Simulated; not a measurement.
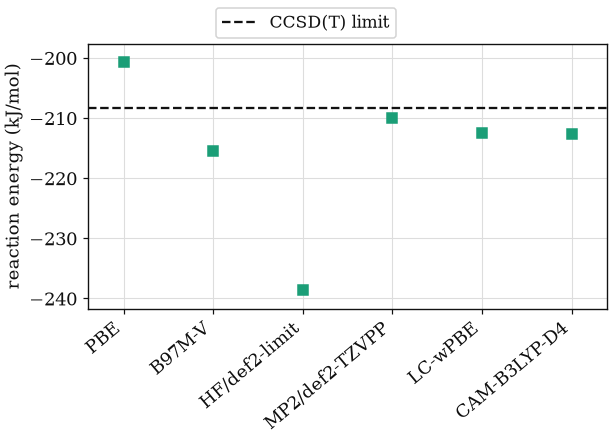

Electronic reaction energy of CH₃ClMg ([CH3][Mg][Cl]) + HCl (Cl) → MgCl₂ ([Cl][Mg][Cl]) + CH₄ (C) (SMILES in brackets) at several levels (functionals in def2-TZVPP unless a basis is named), isolated molecules at PBE0-D4 triple-zeta geometries, minima by their frequencies, no zero-point or thermal terms. The line is frozen-core CCSD(T) at the basis limit (MP2 extrapolated from triple and quadruple zeta, plus CCSD(T) less MP2 in a smaller set). No dispersion term is added to PBE and LC-wPBE. The distance of MP2/def2-TZVPP to the limit includes basis error.

What range do the values span, the line included?

From −238.7 kJ/mol (HF/def2-limit) to −200.7 kJ/mol (PBE).

What do zero-point energy and temperature add?

Zero-point change 12.6 kJ/mol; at 298.15 K and 1 bar the CCSD(T) limit plus thermal terms gives an enthalpy of reaction of −196.5 and a free energy of −191.1 kJ/mol (harmonic PBE0-D4 modes, ideal gas).

Note: outer-core shells are correlated without core-valence functions, which makes the correlated values less sure.
